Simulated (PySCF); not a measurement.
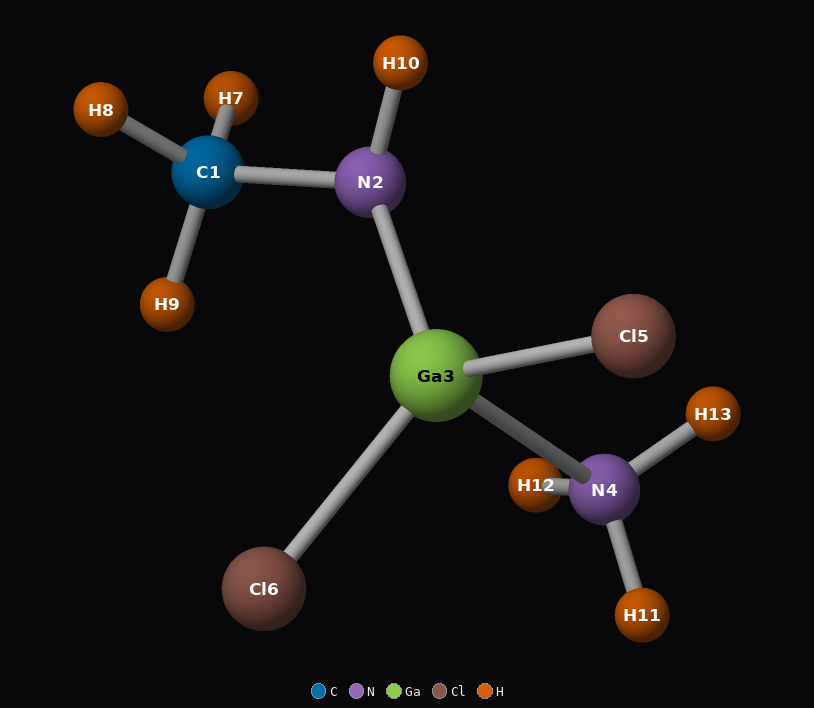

The computed structure is the end point of a GFN2-xTB optimisation. No frequency run is at hand to confirm it as a minimum. Method: B3LYP/pcJ-1 (pcSseg-1 on Ga) indirect spin-spin coupling, non-relativistic, gas phase (PySCF 2.14.0). Isotopes: 13C, 1H, 15N.

Give the spin–spin coupling constants of these pairs, with the number of bonds between them: N2/H10, N4/H12, N4/H11, N4/H13, N2/H9, N2/H7, N2/N4, N2/H11, N4/H10.

```tsv
pair	bonds apart	J (Hz)
N2, H10	1	−74.7
N4, H12	1	−72.5
N4, H11	1	−70.6
N4, H13	1	−72.5
N2, H9	2	−1.2
N2, H7	2	−3.2
N2, N4	2	6.5
N2, H11	3	−2.1
N4, H10	3	−1.1
```

The geometry is semi-empirical. Around Ga such bond lengths and angles can be off by a tenth of an ångström or more and by several degrees, and values that hang on the shape move with them.

Timing: the PySCF run behind this (13 atoms in its input) took 2.4 min on one thread of Arm Neoverse N1, with a peak memory of 1 GiB. The host was shared with other jobs, which can slow a run.
